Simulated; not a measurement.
# Ge wire along [110], 8 atoms a period, H-terminated: bands under strain

What gap, if any, does the Ge wire along [110], 8 atoms a period, H-terminated have, and how does it change under strain?

Program: an electronic-structure code. Level of theory: DFT PBE, plane waves, PAW; relaxation of a wire's period, in the first sound run; inputs show where later runs differ. Results are calculated unless marked as measured.

### 1. Starting point

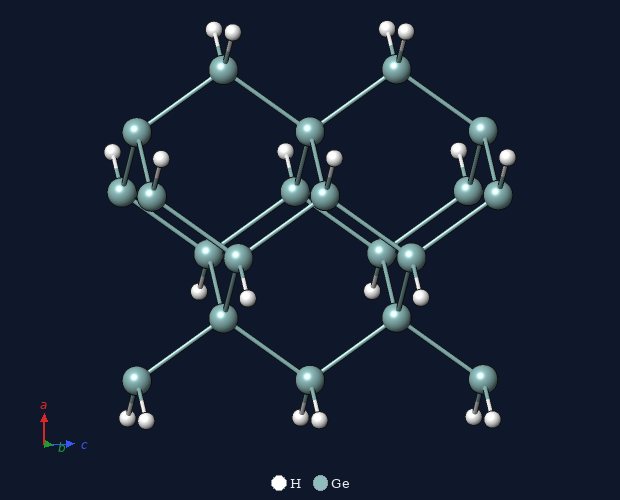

The starting structure, seen from the side, with the c axis across the page (hydrogen white, germanium teal). 1×1×2 cells are drawn. Some periodic images of atoms are drawn too.

The cell holds 16 atoms: 8 H and 8 Ge. Cell: a = 15.801 Å, b = 13.420 Å, c = 4.073 Å, α = 90.0°, β = 90.0°, γ = 90.0°. Vacuum lies along a and b. The structure's axis is c.

### 2. Relaxing the period

Band widths follow the bond lengths, so the wire is relaxed first. The atoms and the third cell vector are free; the box across stays fixed as vacuum. A Fermi-Dirac smearing is set since the result may be a metal. The pressure printed is a third of the stress's trace over the whole box, vacuum included; only the stress along the axis is relaxed.

input.yaml reads:

```yaml
crystal:
  lattice:
    - [15.801, 0.0, 0.0]
    - [0.0, 13.42, 0.0]
    - [0.0, 0.0, 4.0729350596]
  atoms:
    - { symbol: H, position: [0.215176255, 0.405101902, 0.0] }
    - { symbol: Ge, position: [0.272176851, 0.500015067, 0.0] }
    - { symbol: Ge, position: [0.545577269, 0.348266369, 0.0] }
    - { symbol: H, position: [0.602577865, 0.253353204, 0.0] }
    - { symbol: Ge, position: [0.636710741, 0.500015067, 0.0] }
    - { symbol: Ge, position: [0.363310323, 0.500015067, 0.5] }
    - { symbol: H, position: [0.3974432, 0.253353204, 0.5] }
    - { symbol: H, position: [0.3974432, 0.746676929, 0.5] }
    - { symbol: Ge, position: [0.454443796, 0.348266369, 0.5] }
    - { symbol: Ge, position: [0.454443796, 0.651763765, 0.5] }
    - { symbol: Ge, position: [0.727844214, 0.500015067, 0.5] }
    - { symbol: H, position: [0.78484481, 0.405101902, 0.5] }
    - { symbol: H, position: [0.78484481, 0.594928231, 0.5] }
    - { symbol: H, position: [0.215176255, 0.594928231, 0.0] }
    - { symbol: Ge, position: [0.545577269, 0.651763765, 0.0] }
    - { symbol: H, position: [0.602577865, 0.746676929, 0.0] }
kpoints:
  mp_grid: { grid: [1, 1, 20] }
scf:
  occupations: { method: fermi_dirac, width: 0.05 }
hamiltonian:
  xc: pbe
relax:
  cell: { fix: [a, b, alpha, beta, gamma] }
  max_steps: 45
  f_tol: 0.03
```

Run with:

```
dft run input.yaml --threads 4 --pin off --max-ram 16384MiB --backend cpu --events-out ev --progress --plain --runs-dir out
```

Numbers of over 12 decimals in the logs are rounded to 6 here.

Log:

```text
Engine: dft, x86_64-unknown-linux-gnu
Pseudopotentials: kind: paw
Pseudopotential: H, paw, valence charge 1, recommended cutoff 420 eV (normal), H.paw
Pseudopotential: Ge, paw, valence charge 14, recommended cutoff 420 eV (normal), Ge.paw
Functional definition: PBE
  parameter kappa = 0.804
  parameter beta = 0.066725
  exchange = pbe_x(kappa = kappa, mu = beta*pi^2/3)
  correlation = pbe_c(beta = beta)
Crystal: 16 atoms, lattice volume = 863.664 Å³
Basis set: ecut = 420 eV, 16929 PW (Γ), exchange–correlation on 216×180×60 points (8 copies of the dense FFT grid, shifted against one another)
Bands: 76, of which v1, the nominal top of the filled ones, is band 60 counted from 1 (59 counted from 0)
Symmetry: 8 space group operations
Space group: Pmma (ITA 51), of the structure as read, at distance tolerance 9.5e-5 Å
k-points: 11 of 20
Non-local potential: H, projectors of the file, l = 0: 2, l = 1: 1
Non-local potential: Ge, projectors of the file, l = 0: 2, l = 1: 2, l = 2: 3, l = 3: 1
PAW form: soft (Blöchl's): semilocal exchange-correlation on the pseudo side does not see the compensation charge
PAW one-centre angular grid: H, 110 points (default); XC on 64 Gauss nodes
PAW one-centre angular grid: Ge, 590 points (default); XC on 64 Gauss nodes
Initial density: superposition of atomic densities (neutral atoms: chi_scale 0, normalization atom), corrected by the library's trained network
Initial wavefunctions: pseudopotential atomic-orbital guess
Functional: x = pbe(κ = 0.804, μ = 0.219515), c = pbe(β = 0.066725)
SCF iter   1: F=—  HF=-34485.024621 eV  |F-HF|=—  |Δ(HF+E_count)|=         —  Δρ=1.17e-3  dr2=2.69e-2  ethr=1.77e-3  ⟨swp⟩=7.1  Hψ=3462  notcnv=0  defer=8
preconditioner: auto → Resta (q_TF=auto, 1.963 Å⁻¹)  ε∞=1.8  [insulator: Δε(μ)=1.857 eV  Ē_g=8.914 eV  σ=0.050 eV  W_gap=1.00  n_scr=110 (ndim 8)  ℏωp=8.0 eV  f_vac=0.671  D(μ)=0.00/eV (n_scr^D=0)  ε∞_Penn≈1.8  vacuum switching on, ρ_ref=5.8e-3 e/Å³]
SCF iter   2: F=—  HF=-34485.022642 eV  |F-HF|=—  |Δ(HF+E_count)|=   1.98e-3  Δρ=6.15e-4  dr2=5.49e-3  ethr=2.24e-5  ⟨swp⟩=2.1  Hψ=1680  notcnv=0  defer=100
SCF iter   3: F=—  HF=-34485.025314 eV  |F-HF|=—  |Δ(HF+E_count)|=   2.67e-3  Δρ=2.35e-4  dr2=1.19e-3  ethr=4.57e-6  ⟨swp⟩=2.0  Hψ=1416  notcnv=0  defer=100
SCF iter   4: F=—  HF=-34485.026872 eV  |F-HF|=—  |Δ(HF+E_count)|=   1.56e-3  Δρ=8.04e-5  dr2=7.17e-5  ethr=9.88e-7  ⟨swp⟩=2.0  Hψ=982  notcnv=0  defer=100
SCF iter   5: F=—  HF=-34485.027200 eV  |F-HF|=—  |Δ(HF+E_count)|=   3.28e-4  Δρ=3.54e-5  dr2=3.38e-5  ethr=5.97e-8  ⟨swp⟩=2.0  Hψ=1425  notcnv=0  defer=100
SCF iter   6: F=—  HF=-34485.027191 eV  |F-HF|=—  |Δ(HF+E_count)|=   8.75e-6  Δρ=1.07e-5  dr2=1.12e-6  ethr=2.81e-8  ⟨swp⟩=2.0  Hψ=1359  notcnv=0  defer=100
SCF iter   7: F=-34485.027196 eV  HF=-34485.027196 eV  |F-HF|=8.05e-8  |Δ(HF+E_count)|=   4.46e-6  Δρ=2.58e-6  dr2=6.28e-8  ethr=8.33e-11  ⟨swp⟩=3.0  Hψ=3155  notcnv=0
SCF 1 converged in 7 iterations: F = -34485.027196 eV  dr2 = 6.28e-8
  greatest PAW one-centre occupation: 0.998 electrons in one spin orbital (limit 2), on the Ge atom at site 10 (counted from 0), in its partial waves of l = 2
relax step   1: F+E_penalty+E_count = -34485.02719581 eV  Δ(F+E_penalty+E_count) = +0.000e0 eV  max|allowed force component| = 2.591e-1 eV/Å  Δτ_max = 0.0000 Å  P = -0.520 GPa  Ω = 863.664 Å³  fix = [a, b, alpha, beta, gamma]  reactions: a -0.554, b -0.609 GPa  (7 SCF iters, dr2 threshold 1.00e-7 eV, accepted)
Crystal: 16 atoms, lattice volume = 868.736 Å³
Basis set: ecut = 420 eV, 17005 PW (Γ), exchange–correlation on 216×180×60 points (8 copies of the dense FFT grid, shifted against one another)
Initial density: handed on by an earlier stage of this run
Initial wavefunctions: those handed on with the density
iter 1 solved again at ethr=1.26e-4 eV; its pass at ethr=3.10e-3 eV (dr2=1.52e-1 eV) is discarded
SCF iter   1: F=—  HF=-34485.095812 eV  |F-HF|=—  |Δ(HF+E_count)|=         —  Δρ=5.69e-3  dr2=1.64e-1  ethr=1.26e-4  ⟨swp⟩=2.9  Hψ=3360  notcnv=0
preconditioner: auto → Resta (q_TF=auto, 1.962 Å⁻¹)  ε∞=1.4  [insulator: Δε(μ)=1.987 eV  Ē_g=21.804 eV  σ=0.050 eV  W_gap=1.00  n_scr=110 (ndim 8)  ℏωp=13.8 eV  f_vac=0.678  D(μ)=0.00/eV (n_scr^D=0)  ε∞_Penn≈1.4  vacuum switching on, ρ_ref=3.4e-2 e/Å³]
SCF iter   2: F=—  HF=-34485.075114 eV  |F-HF|=—  |Δ(HF+E_count)|=   2.07e-2  Δρ=2.49e-3  dr2=3.37e-2  ethr=1.26e-4  ⟨swp⟩=3.5  Hψ=1283  notcnv=0
SCF iter   3: F=—  HF=-34485.074720 eV  |F-HF|=—  |Δ(HF+E_count)|=   3.94e-4  Δρ=1.16e-3  dr2=1.81e-2  ethr=2.81e-5  ⟨swp⟩=3.0  Hψ=1301  notcnv=0
SCF iter   4: F=—  HF=-34485.071678 eV  |F-HF|=—  |Δ(HF+E_count)|=   3.04e-3  Δρ=1.65e-4  dr2=2.81e-4  ethr=1.51e-5  ⟨swp⟩=2.0  Hψ=1056  notcnv=0
SCF iter   5: F=—  HF=-34485.071856 eV  |F-HF|=—  |Δ(HF+E_count)|=   1.79e-4  Δρ=5.60e-5  dr2=5.47e-5  ethr=2.34e-7  ⟨swp⟩=2.0  Hψ=1494  notcnv=0  defer=1
SCF iter   6: F=—  HF=-34485.071850 eV  |F-HF|=—  |Δ(HF+E_count)|=   5.98e-6  Δρ=1.87e-5  dr2=2.24e-6  ethr=4.56e-8  ⟨swp⟩=3.0  Hψ=1397  notcnv=0  defer=1
SCF iter   7: F=-34485.071851 eV  HF=-34485.071851 eV  |F-HF|=8.17e-8  |Δ(HF+E_count)|=   1.29e-6  Δρ=6.55e-6  dr2=3.55e-7  ethr=1.33e-9  ⟨swp⟩=4.1  Hψ=2459  notcnv=0
SCF 2 converged in 7 iterations: F = -34485.071851 eV  dr2 = 3.55e-7
relax step   2: F+E_penalty+E_count = -34485.07185132 eV  Δ(F+E_penalty+E_count) = -4.466e-2 eV  max|allowed force component| = 2.237e-1 eV/Å  Δτ_max = 0.0976 Å  P = +0.052 GPa  Ω = 868.736 Å³  energy of the carried Pulay correction = -7.344e-4 eV  fix = [a, b, alpha, beta, gamma]  reactions: a +0.098, b +0.183 GPa  (7 SCF iters, dr2 threshold 1.60e-6 eV, accepted)
Crystal: 16 atoms, lattice volume = 863.044 Å³
Basis set: ecut = 420 eV, 16905 PW (Γ), exchange–correlation on 216×180×60 points (8 copies of the dense FFT grid, shifted against one another)
iter 1 solved again at ethr=1.93e-5 eV; its pass at ethr=3.10e-3 eV (dr2=2.32e-2 eV) is discarded
SCF iter   1: F=—  HF=-34485.100220 eV  |F-HF|=—  |Δ(HF+E_count)|=         —  Δρ=2.13e-3  dr2=2.36e-2  ethr=1.93e-5  ⟨swp⟩=2.4  Hψ=3759  notcnv=0
preconditioner: auto → Resta (q_TF=auto, 1.964 Å⁻¹)  ε∞=1.4  [insulator: Δε(μ)=1.992 eV  Ē_g=21.724 eV  σ=0.050 eV  W_gap=1.00  n_scr=110 (ndim 8)  ℏωp=13.8 eV  f_vac=0.671  D(μ)=0.00/eV (n_scr^D=0)  ε∞_Penn≈1.4  vacuum switching on, ρ_ref=3.4e-2 e/Å³]
SCF iter   2: F=—  HF=-34485.096438 eV  |F-HF|=—  |Δ(HF+E_count)|=   3.78e-3  Δρ=9.15e-4  dr2=4.80e-3  ethr=1.93e-5  ⟨swp⟩=2.0  Hψ=994  notcnv=0
SCF iter   3: F=—  HF=-34485.096193 eV  |F-HF|=—  |Δ(HF+E_count)|=   2.45e-4  Δρ=4.38e-4  dr2=2.46e-3  ethr=4.00e-6  ⟨swp⟩=2.1  Hψ=1009  notcnv=0
SCF iter   4: F=—  HF=-34485.095761 eV  |F-HF|=—  |Δ(HF+E_count)|=   4.32e-4  Δρ=7.18e-5  dr2=4.34e-5  ethr=2.05e-6  ⟨swp⟩=2.0  Hψ=954  notcnv=0
SCF iter   5: F=—  HF=-34485.095889 eV  |F-HF|=—  |Δ(HF+E_count)|=   1.28e-4  Δρ=2.22e-5  dr2=9.15e-6  ethr=3.62e-8  ⟨swp⟩=2.1  Hψ=1497  notcnv=0
SCF iter   6: F=-34485.095887 eV  HF=-34485.095887 eV  |F-HF|=7.94e-8  |Δ(HF+E_count)|=   1.94e-6  Δρ=7.73e-6  dr2=3.34e-7  ethr=1.33e-9  ⟨swp⟩=2.9  Hψ=3264  notcnv=0
SCF 3 converged in 6 iterations: F = -34485.095887 eV  dr2 = 3.34e-7
relax step   3: F+E_penalty+E_count = -34485.09588739 eV  Δ(F+E_penalty+E_count) = -2.404e-2 eV  max|allowed force component| = 2.611e-2 eV/Å  Δτ_max = 0.0433 Å  P = -0.047 GPa  Ω = 863.044 Å³  energy of the carried Pulay correction = +9.004e-5 eV  fix = [a, b, alpha, beta, gamma]  reactions: a -0.017, b -0.042 GPa  (6 SCF iters, dr2 threshold 1.60e-6 eV, accepted)
[...]
relax step   4: F+E_penalty+E_count = -34485.09706929 eV  Δ(F+E_penalty+E_count) = -1.182e-3 eV  max|allowed force component| = 3.341e-3 eV/Å  Δτ_max = 0.0058 Å  P = -0.001 GPa  Ω = 860.758 Å³  energy of the carried Pulay correction = +4.227e-4 eV  fix = [a, b, alpha, beta, gamma]  reactions: a -0.001, b +0.004 GPa  (6 SCF iters, dr2 threshold 1.66e-8 eV, accepted)
Initial wavefunctions: pseudopotential atomic-orbital guess (no wavefunctions were taken with the density)
iter 1 solved again at ethr=4.34e-7 eV; its pass at ethr=3.10e-3 eV (dr2=5.21e-4 eV) is discarded
SCF iter   1: F=—  HF=-34485.096484 eV  |F-HF|=—  |Δ(HF+E_count)|=         —  Δρ=5.27e-6  dr2=5.02e-8  ethr=4.34e-7  ⟨swp⟩=3.3  Hψ=5480  notcnv=0
eigensolver tolerance schedule: the retry pair's looser diagonalisation over-reported the residual by 10378.86 of it (diagonalisation noise at an unbounded share of the residual, at the tolerance the schedule requests for it); recorded, not acted on — ethr = c·dr2/N_el stays at c = 1.0e-1
preconditioner: auto → Resta (q_TF=auto, 1.965 Å⁻¹)  ε∞=1.4  [insulator: Δε(μ)=1.999 eV  Ē_g=21.734 eV  σ=0.050 eV  W_gap=1.00  n_scr=110 (ndim 8)  ℏωp=13.9 eV  f_vac=0.672  D(μ)=0.00/eV (n_scr^D=0)  ε∞_Penn≈1.4  vacuum switching on, ρ_ref=3.4e-2 e/Å³]
SCF iter   2: F=—  HF=-34485.096617 eV  |F-HF|=—  |Δ(HF+E_count)|=   1.32e-4  Δρ=2.49e-6  dr2=9.42e-9  ethr=4.18e-11  ⟨swp⟩=3.1  Hψ=2072  notcnv=0
SCF iter   3: F=—  HF=-34485.096617 eV  |F-HF|=—  |Δ(HF+E_count)|=   2.47e-8  Δρ=1.26e-6  dr2=2.72e-9  ethr=7.85e-12  ⟨swp⟩=2.0  Hψ=1496  notcnv=0
SCF iter   4: F=—  HF=-34485.096617 eV  |F-HF|=—  |Δ(HF+E_count)|=   8.70e-9  Δρ=5.19e-7  dr2=4.82e-10  ethr=2.27e-12  ⟨swp⟩=2.0  Hψ=1046  notcnv=0
SCF iter   5: F=—  HF=-34485.096617 eV  |F-HF|=—  |Δ(HF+E_count)|=   1.56e-9  Δρ=1.45e-7  dr2=2.18e-10  ethr=1.00e-12  ⟨swp⟩=4.2  Hψ=2422  notcnv=0
SCF iter   6: F=-34485.096617 eV  HF=-34485.096617 eV  |F-HF|=6.55e-11  |Δ(HF+E_count)|=  6.55e-11  Δρ=7.34e-8  dr2=2.52e-11  ethr=1.00e-12  ⟨swp⟩=4.0  Hψ=2362  notcnv=0
SCF 5 converged in 6 iterations: F = -34485.096617 eV  dr2 = 2.52e-11
relax step   5: F+E_penalty+E_count = -34485.09661677 eV  Δ(F+E_penalty+E_count) = +4.525e-4 eV  max|allowed force component| = 3.389e-3 eV/Å  Δτ_max = 0.0000 Å  P = -0.001 GPa  Ω = 860.758 Å³  fix = [a, b, alpha, beta, gamma]  reactions: a -0.000, b +0.003 GPa  stress off target by 4.19e-3 GPa on what of the cell is left free  SCF on the basis re-selected at this cell (its energy is not comparable with the rows above)  (6 SCF iters)
basis re-selected at this cell: Δ(F+E_penalty+E_count) = +4.525e-4 eV, ΔP = -0.000 GPa vs the last step (what re-selecting the basis moved, of the pressure what is left beyond the Pulay correction that the steps carried, after the strain that the cell walked since its last selection, with what the two solves' SCF thresholds leave and, on support functions, any second-order correction that the steps lacked; it is no m [...]
SCF converged after 6 iterations
Free energy (F): -34485.096617 eV
Harris-Foulkes:  -34485.096617 eV  (|F-HF|=6.55e-11)
Internal energy: -34485.096617 eV  (E = F + TS)
E sigma→0 (E₀):  -34485.096617 eV
Fermi energy:    -1.137174 eV
--- Per-component energies (eV) ---
  E_band       = -2349.810055
  E_kinetic    = 992.418184
  E_local      = -60911.284001  (includes V_loc(G=0)·N_el)
  E_nonlocal   = 3366.905118
  E_hartree    = 28663.127538
  E_xc         = -670.900470
  E_vxc        = -602.204056  (∫ρ·V_xc dr)
  E_paw        = -16170.361166  (= ΣΔE_a)
  E_vpaw       = -2521.892831  (= ΣTr[D̂ρ^β])
  E_aug_tail   = -0.007779  (compensation charges beyond the density's cutoff)
  E_ewald      = 10245.005959
  E_smearing   = -0.000000  (= −TS)
  E_closure    = 0.000000  (closes the sum)
  Σ components = -34485.096617   (vs F -34485.096617, Δ=0.00e0)
--- Forces (eV/Å), atoms counted from 1 ---
  atom   1  H     -0.00155640    -0.00001629    -0.00000000
  atom   2  Ge     0.00338948     0.00000000     0.00000000
  atom   3  Ge    -0.00018009     0.00018178    -0.00000000
  atom   4  H     -0.00044954    -0.00025075    -0.00000000
  atom   5  Ge    -0.00091808    -0.00000000    -0.00000000
  atom   6  Ge     0.00091808     0.00000000     0.00000000
  atom   7  H      0.00044954    -0.00025075     0.00000000
  atom   8  H      0.00044954     0.00025075     0.00000000
  atom   9  Ge     0.00018009     0.00018178     0.00000000
  atom  10  Ge     0.00018009    -0.00018178     0.00000000
  atom  11  Ge    -0.00338948    -0.00000000    -0.00000000
  atom  12  H      0.00155640    -0.00001629     0.00000000
  atom  13  H      0.00155640     0.00001629     0.00000000
  atom  14  H     -0.00155640     0.00001629    -0.00000000
  atom  15  Ge    -0.00018009    -0.00018178    -0.00000000
  atom  16  H     -0.00044954     0.00025075    -0.00000000
  max |Σ_I F_I| component: 2.17e-19 eV/Å
--- Stress (GPa, compression-positive) ---
       -0.000356       0.000000      -0.000000
        0.000000       0.003012       0.000000
       -0.000000       0.000000      -0.004190
  P = ⅓ Tr σ = -0.0005 GPa (-0.005 kbar)
--- Relaxed structure (4 steps of the walk, 4 accepted, 1 SCFs on fresh bases) ---
  F+E_penalty+E_count = -34485.09661677 eV   max|allowed force component| = 3.389e-3 eV/Å   (the final SCF, on the basis selected at the relaxed cell)
  cell:  # Å, volume = 860.7580 Å³
    - [15.801, 0, 0]
    - [0, 13.42, 0]
    - [0, 0, 4.059233]
  atoms:
    - { symbol: H, position: [0.217872, 0.407012, 0.0] }
    - { symbol: Ge, position: [0.275915, 0.50001506675, 0.0] }
    - { symbol: Ge, position: [0.544142, 0.352100, 0.0] }
    - { symbol: H, position: [0.600892, 0.257402, 0] }
    - { symbol: Ge, position: [0.636067, 0.50001506675, 0] }
    - { symbol: Ge, position: [0.363954, 0.50001506675, 0.5] }
    - { symbol: H, position: [0.399129, 0.257402, 0.5] }
    - { symbol: H, position: [0.399129, 0.742628, 0.5] }
    - { symbol: Ge, position: [0.455879, 0.352100, 0.5] }
    - { symbol: Ge, position: [0.455879, 0.647930, 0.5] }
    - { symbol: Ge, position: [0.724106, 0.50001506675, 0.5] }
    - { symbol: H, position: [0.782149, 0.407012, 0.5] }
    - { symbol: H, position: [0.782149, 0.593018, 0.5] }
    - { symbol: H, position: [0.217872, 0.593018, 0.0] }
    - { symbol: Ge, position: [0.544142, 0.647930, 0] }
    - { symbol: H, position: [0.600892, 0.742628, 0] }
```

Run time: 38 s. Hardware: 4 threads of AMD EPYC 7R13 (Zen 3), shared host; peak memory 2 GiB.

The steps of the relaxation:

| step | energy less that of the first step (eV) | largest force component (eV/Å) | pressure (GPa) | volume (Å³) |
| --- | --- | --- | --- | --- |
| 1 | 0.0000 | 0.2591 | -0.52 | 863.66 |
| 2 | -0.0447 | 0.2237 | 0.05 | 868.74 |
| 3 | -0.0687 | 0.0261 | -0.05 | 863.04 |
| 4 | -0.0699 | 0.0033 | 0.00 | 860.76 |
| 5* | -0.0694 | 0.0034 | 0.00 | 860.76 |

Relaxation steps marked * repeat the geometry before them on a plane-wave basis chosen anew for their cell, so energy and pressure can jump there.

Forces are held to the 8 operations that the run works with; a distortion that breaks them can't arise in this run.

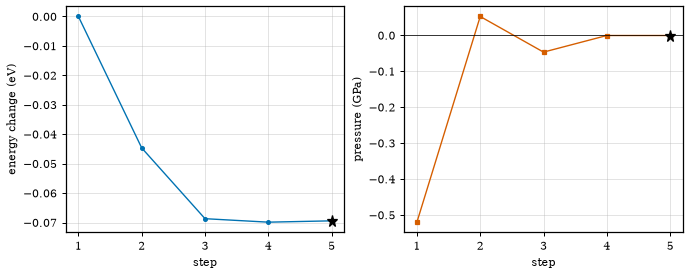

Energy and pressure along the relaxation. Stars mark steps on a basis chosen anew.

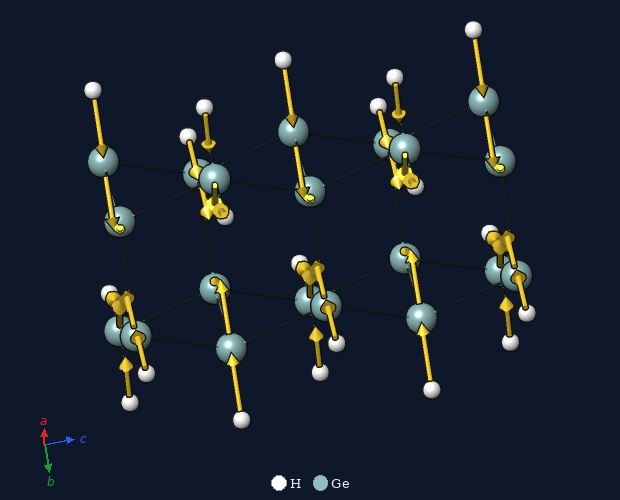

Displacements in the relaxation, exaggerated, measured against the changing cell; the longest in the cell stands for 0.06 Å. 1×1×2 cells are drawn. Some periodic images of atoms are drawn too.

| cell as run | before | after | change |
| --- | --- | --- | --- |
| c (Å) | 4.073 | 4.059 | -0.3 % |

The atoms that moved most (Å, along periodic axes as changes of fractional coordinates times the final cell, across vacuum about the mean position):

| atom | dx | dy | dz | length |
| --- | --- | --- | --- | --- |
| H4 | -0.027 | 0.054 | 0.000 | 0.061 |
| H7 | 0.027 | 0.054 | 0.000 | 0.061 |
| H16 | -0.027 | -0.054 | 0.000 | 0.061 |
| H8 | 0.027 | -0.054 | 0.000 | 0.061 |
| Ge11 | -0.059 | 0.000 | 0.000 | 0.059 |
| Ge2 | 0.059 | 0.000 | 0.000 | 0.059 |
| Ge15 | -0.023 | -0.051 | 0.000 | 0.056 |
| Ge10 | 0.023 | -0.051 | 0.000 | 0.056 |

This step gave:

```
cell length along the wire : 4.059 Å
```

The cell's length comes to 4.059 Å with spin left out.

(Continued in part 2 of 3.)

[Logs are printed without paths, hosts, clocks, repeated set-up lines and the standing remarks that a program may print on its own settings, such as how far it seeks lower states.]

[Hosts, paths, dates, database ids (printed as entryN), source tags and the programs' standing remarks are cut or masked in the printed files.]
